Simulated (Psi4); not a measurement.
# GeO: single-point calculation

The run: single-point calculation of GeO, SMILES [O]=[Ge]. Method and program: TPSS/6-311G**, RKS, dispersion D3(BJ) (Psi4 1.11).

The geometry was optimised with TPSS/6-311G**.

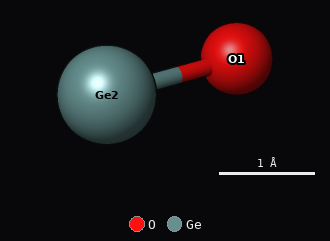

**Figure 1.** The structure as given in the input (ball-and-stick view, seen at a tilt; atoms are numbered from 1 in the order of the input). Sticks mark near contacts. Bond lengths as drawn: Ge–O 1.66 Å.

### Input (job.in)
```
memory 1.6 GB

molecule molecule1 {
  0 1
  O
  Ge 1 r2

  r2 = 1.659177
}

set {
  basis        6-311G**
  df_basis_scf def2-universal-jkfit
}

e = energy("tpss-d3bj2b")
```

Launch command:
```bash
psi4 job.in job.out -n 1
```

### Output
```
Psi4 1.11 release

   => Loading Basis Set <=

    Name: 6-311G**
    Role: ORBITAL
    Keyword: BASIS

   => TPSS-D3(BJ): Empirical Dispersion <=

        s6 =       1.000000
        s8 =       1.943500
        a1 =       0.453500
        a2 =       4.475200

         ---------------------------------------------------------
                                   SCF
                              RKS Reference
                        1 Threads,   1525 MiB Core
         ---------------------------------------------------------

  ==> Geometry <==

    Molecular point group: c2v
    Full point group: C_inf_v

    Geometry (in Angstrom), charge = 0, multiplicity = 1:

       Center              X                  Y                   Z               Mass
    ------------   -----------------  -----------------  -----------------  -----------------
         O            0.000000000000     0.000000000000    -1.364030783665    15.994914619570
         GE           0.000000000000     0.000000000000     0.295146216335    73.921177761000

  Running in c2v symmetry.

  Rotational constants: A = ************  B =      0.46569  C =      0.46569 [cm^-1]
  Rotational constants: A = ************  B =  13961.05965  C =  13961.05965 [MHz]
  Nuclear repulsion =   81.648531730803896

  Charge       = 0
  Multiplicity = 1
  Electrons    = 40
  Nalpha       = 20
  Nbeta        = 20

  ==> Algorithm <==

  SCF Algorithm Type is DF.
  DIIS enabled.
  MOM disabled.
  Fractional occupation disabled.
  Guess Type is SAD.
  Energy threshold   = 1.00e-06
  Density threshold  = 1.00e-06
  Integral threshold = 1.00e-12

  ==> Primary Basis <==

  Basis Set: 6-311G**
    Blend: 6-311G**
    Number of shells: 26
    Number of basis functions: 62
    Number of Cartesian functions: 66
    Spherical Harmonics?: true
    Max angular momentum: 2

  ==> DFT Potential <==

   => LibXC <=

    Version 7.1.2

   => Composite Functional: TPSS-D3BJ2B <=

    TPSS Meta-GGA XC Functional

    Deriv               =              1
    GGA                 =           TRUE
    Meta                =           TRUE

    Exchange Hybrid     =          FALSE
    MP2 Hybrid          =          FALSE

   => Exchange Functionals <=

    1.0000   XC_MGGA_X_TPSS

   => Correlation Functionals <=

    1.0000   XC_MGGA_C_TPSS

   => LibXC Density Thresholds  <==

    XC_MGGA_C_TPSS:  1.00E-15
    XC_MGGA_X_TPSS:  1.00E-15

   => Molecular Quadrature <=

    Radial Scheme          =       TREUTLER
    Pruning Scheme         =           NONE
    Nuclear Scheme         =       TREUTLER

    Blocking Scheme        =         OCTREE
    BS radius alpha        =              1
    Pruning alpha          =              1
    Radial Points          =             75
    Spherical Points       =            302
    Total Points           =          43244
    Total Blocks           =            400
    Max Points             =            256
    Max Functions          =             62
    Weights Tolerance      =       1.00E-15

   => Loading Basis Set <=

    Name: DEF2-UNIVERSAL-JKFIT
    Role: JKFIT
    Keyword: DF_BASIS_SCF

  ==> Integral Setup <==

  DFHelper Memory: AOs need 0.012 GiB; user supplied 0.968 GiB.
  SCF_SUBTYPE=INCORE selected. In-core MEM_DF algorithm will be used.
  Using in-core AOs.

  ==> MemDFJK: Density-Fitted J/K Matrices <==

    J tasked:                   Yes
    K tasked:                    No
    wK tasked:                   No
    Memory [MiB]:               991
    Algorithm:                 Core
    Schwarz Cutoff:           1E-12
    Mask sparsity (%):       1.3528
    Fitting Condition:        1E-10

   => Auxiliary Basis Set <=

  Basis Set: DEF2-UNIVERSAL-JKFIT
    Blend: DEF2-UNIVERSAL-JKFIT
    Number of shells: 85
    Number of basis functions: 343
    Number of Cartesian functions: 464
    Spherical Harmonics?: true
    Max angular momentum: 5

  Cached 100.0% of DFT collocation blocks in 0.149 [GiB].

  Minimum eigenvalue in the overlap matrix is 1.2866223142E-02.
  Reciprocal condition number of the overlap matrix is 3.3877771236E-03.
    Using symmetric orthogonalization.

  ==> Pre-Iterations <==

  SCF Guess: Superposition of Atomic Densities via on-the-fly atomic UHF (no occupation information).

   -------------------------
    Irrep   Nso     Nmo
   -------------------------
     A1        30      30
     A2         4       4
     B1        14      14
     B2        14      14
   -------------------------
    Total      62      62
   -------------------------

  ==> Iterations <==

                           Total Energy        Delta E     RMS |[F,P]|

   @DF-RKS iter SAD: -2148.77229570817599   -2.14877e+03   0.00000e+00
   @DF-RKS iter   1: -2150.66920715216838   -1.89691e+00   9.18644e-02 ADIIS/DIIS
   @DF-RKS iter   2: -2143.09858510752656    7.57062e+00   2.28413e-01 ADIIS
   @DF-RKS iter   3: -2151.71915292724816   -8.62057e+00   5.68706e-02 ADIIS/DIIS
   @DF-RKS iter   4: -2151.20081877099756    5.18334e-01   4.26380e-02 ADIIS/DIIS
   @DF-RKS iter   5: -2152.09741188700946   -8.96593e-01   1.44809e-02 ADIIS/DIIS
   @DF-RKS iter   6: -2152.18717666367183   -8.97648e-02   3.76014e-03 ADIIS/DIIS
   @DF-RKS iter   7: -2152.19188253169705   -4.70587e-03   1.17635e-03 ADIIS/DIIS
   @DF-RKS iter   8: -2152.19275265209717   -8.70120e-04   2.50729e-04 ADIIS/DIIS
   @DF-RKS iter   9: -2152.19278852222988   -3.58701e-05   7.32059e-06 DIIS
   @DF-RKS iter  10: -2152.19278854395225   -2.17224e-08   3.08427e-06 DIIS
   @DF-RKS iter  11: -2152.19278854948470   -5.53246e-09   1.57632e-07 DIIS
  Energy and wave function converged.

  ==> Post-Iterations <==

   Electrons on quadrature grid:
      Ntotal   =   40.0000027525 ; deviation = 2.752e-06

    Orbital Energies [Eh]
    ---------------------

    Doubly Occupied:

       1A1  -397.722706     2A1   -49.312335     1B2   -43.851834
       1B1   -43.851834     3A1   -43.847824     4A1   -18.870012
       5A1    -6.052838     2B2    -4.243961     2B1    -4.243961
       6A1    -4.234388     7A1    -1.119045     1A2    -1.116249
       8A1    -1.116249     3B1    -1.109599     3B2    -1.109599
       9A1    -0.846049    10A1    -0.420264     4B2    -0.274280
       4B1    -0.274280    11A1    -0.264939

    Virtual:

       5B2    -0.102514     5B1    -0.102514    12A1     0.014565
       6B2     0.133055     6B1     0.133055    13A1     0.152341
      14A1     0.239838     2A2     0.321650    15A1     0.321650
       7B1     0.396411     7B2     0.396411    16A1     0.561904
      17A1     0.771675     8B1     0.824248     8B2     0.824248
       9B2     0.854737     9B1     0.854737    18A1     0.896322
      19A1     1.355146    20A1     2.126881     3A2     2.207037
      21A1     2.207040    10B2     2.244748    10B1     2.244748
      22A1     2.801525     4A2     2.801526    11B2     2.862276
      11B1     2.862276    23A1     3.332010    12B1     4.321392
      12B2     4.321392    24A1     4.371532    13B2     4.770778
      13B1     4.770778    25A1     4.978785    26A1     5.433181
      27A1    43.648738    28A1    49.807883    14B2   223.772247
      14B1   223.772247    29A1   223.884130    30A1   843.471460

    Final Occupation by Irrep:
             A1    A2    B1    B2
    DOCC [    11,    1,    4,    4 ]
    NA   [    11,    1,    4,    4 ]
    NB   [    11,    1,    4,    4 ]

  @DF-RKS Final Energy: -2152.19278854948470

   => Energetics <=

    Nuclear Repulsion Energy =             81.6485317308038958
    One-Electron Energy =               -3160.5696483655838165
    Two-Electron Energy =                1014.2694702026476534
    DFT Exchange-Correlation Energy =     -87.5403077582904245
    Empirical Dispersion Energy =          -0.0008343590619312
    VV10 Nonlocal Energy =                  0.0000000000000000
    Total Energy =                      -2152.1927885494847033

Computation Completed

Properties will be evaluated at   0.000000,   0.000000,   0.000000 [a0]

Properties computed using the SCF density matrix

 Multipole Moments:

 ------------------------------------------------------------------------------------
     Multipole            Electronic (a.u.)      Nuclear  (a.u.)        Total (a.u.)
 ------------------------------------------------------------------------------------

 L = 1.  Multiply by 2.5417464519 to convert [e a0] to [Debye]
 Dipole X            :          0.0000000            0.0000000            0.0000000
 Dipole Y            :          0.0000000            0.0000000            0.0000000
 Dipole Z            :          3.9666554           -2.7733004            1.1933551
 Magnitude           :                                                    1.1933551

 ------------------------------------------------------------------------------------

	total time  =          4 seconds =       0.07 minutes

    Psi4 run time: 0:00:03.83
```

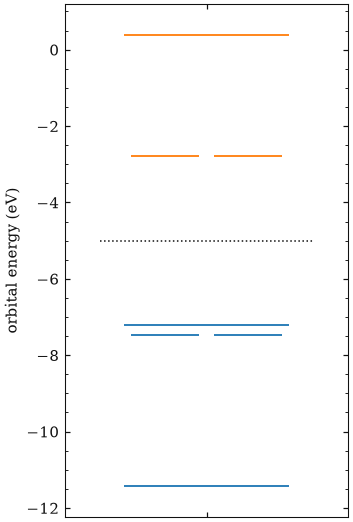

**Figure 2.** Orbital energies near the frontier; the dotted line parts filled from empty levels, and levels within 0.02 eV of each other stand side by side. Highest filled −7.21 eV, lowest empty −2.79 eV, 4.42 eV apart.

### Summary

```json
{"quantity": "outcome", "value": "converged"}
{"quantity": "total energy", "value": "−2152.192789 hartree"}
{"quantity": "dispersion energy", "value": "−0.000834 hartree"}
{"quantity": "basis functions", "value": "62"}
{"quantity": "HOMO", "value": "−7.21 eV"}
{"quantity": "LUMO", "value": "−2.79 eV"}
{"quantity": "dipole moment", "value": "3.03 D"}
{"quantity": "hardware", "value": "1 thread of Intel Xeon (Granite Rapids), 12 GiB of memory available, shared host"}
{"quantity": "wall time", "value": "4.8 s"}
{"quantity": "peak memory", "value": "0.39 GiB"}
```
